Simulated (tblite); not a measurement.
## Run report: C3H9GaO, frequency calculation

The run: frequency calculation of C3H9GaO. Method and program: GFN2-xTB harmonic vibrations, gas phase (tblite 0.8.0).

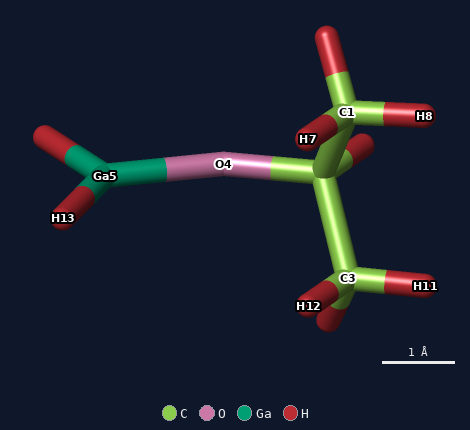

Fig. 1: The structure as given in the input (stick view, seen at a tilt; atoms are numbered from 1 in the order of the input). Sticks mark near contacts. Bond lengths as drawn: C–C 1.53 Å, C–H 1.09 to 1.10 Å, C–O 1.41 Å, Ga–H 1.54 to 1.56 Å and Ga–O 1.70 Å.

Key numbers

| quantity | value |
| --- | --- |
| outcome | converged |
| total energy | −443.5260 eV |
| zero-point energy | 67.0340 kcal/mol |
| hardware | 1 CPU thread, shared host |
| wall time | 0.52 s |
| peak memory | 0.19 GiB |

Input
```
{"job": {"kind": "ir", "xc": "GFN2-xTB", "basis": "xTB"}, "charge": 0, "multiplicity": 1}
C     -0.928740     0.083799     1.288055
C     -0.445539    -0.593730     0.008759
C     -1.021528     0.094783    -1.225377
O      0.965306    -0.584753    -0.041887
Ga     2.475076     0.205542    -0.089072
H     -0.489430    -0.408857     2.153627
H     -0.612883     1.127433     1.282915
H     -2.011994     0.035705     1.361853
H     -0.760235    -1.647424     0.014892
H     -0.647426    -0.390644    -2.124844
H     -2.107308     0.045828    -1.216876
H     -0.705459     1.138159    -1.236950
H      2.700480     1.746254    -0.110076
H      3.588325    -0.853041    -0.109351
```

The first line tells a small driver script what to run in tblite; the rest is the geometry in Å.

Run as:
```bash
OMP_NUM_THREADS=1 python <driver script> task.json out
```

Output
```
mode    cm-1     km/mol
  1     -26.1      1.72
  2      70.3      3.88
  3     109.2      1.11
  4     199.6      0.01
  5     238.0      0.47
  6     332.5      2.98
  7     398.6     74.55
  8     412.2    155.89
  9     436.0     21.65
 10     446.5     13.88
 11     532.9     27.60
 12     696.5    235.48
 13     887.3      9.56
 14     941.4      1.98
 15     966.7      0.06
 16    1009.9     66.53
 17    1141.7     10.68
 18    1147.0     99.10
 19    1173.8     66.65
 20    1298.8     21.77
 21    1310.7      9.90
 22    1387.1      8.68
 23    1399.5      6.69
 24    1469.2      1.34
 25    1477.7      6.85
 26    1480.7      0.07
 27    1493.0      4.30
 28    1652.4    528.52
 29    1764.3    325.31
 30    2865.4     59.03
 31    2996.5      1.11
 32    3002.4     71.52
 33    3023.7     28.12
 34    3025.1     20.28
 35    3036.7      0.83
 36    3042.3     68.96
ZPE 280.472  H(298)-E 305.123  G(298)-E 194.012 kJ/mol  S 372.67 J/(mol K)
```

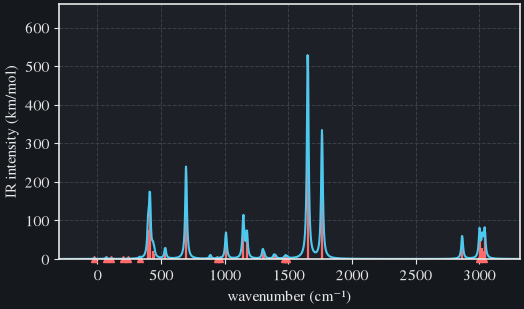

Fig. 2: Harmonic infrared spectrum, unscaled: sticks (degenerate modes added up, dark ones marked on the axis) with a Lorentzian envelope of 16 cm⁻¹ full width, scaled to the tallest stick; imaginary modes are drawn at negative wavenumbers. 36 modes from 26i to 3042 cm⁻¹, 1 imaginary beyond 8i (26i cm⁻¹): not a clean minimum; so soft a mode can be a shallow saddle, an incomplete relaxation or noise of the force constants. The strongest line is at 1652 cm⁻¹ (529 km/mol).

Hardware: one thread of AMD EPYC 7R43. The machine was shared with other jobs.
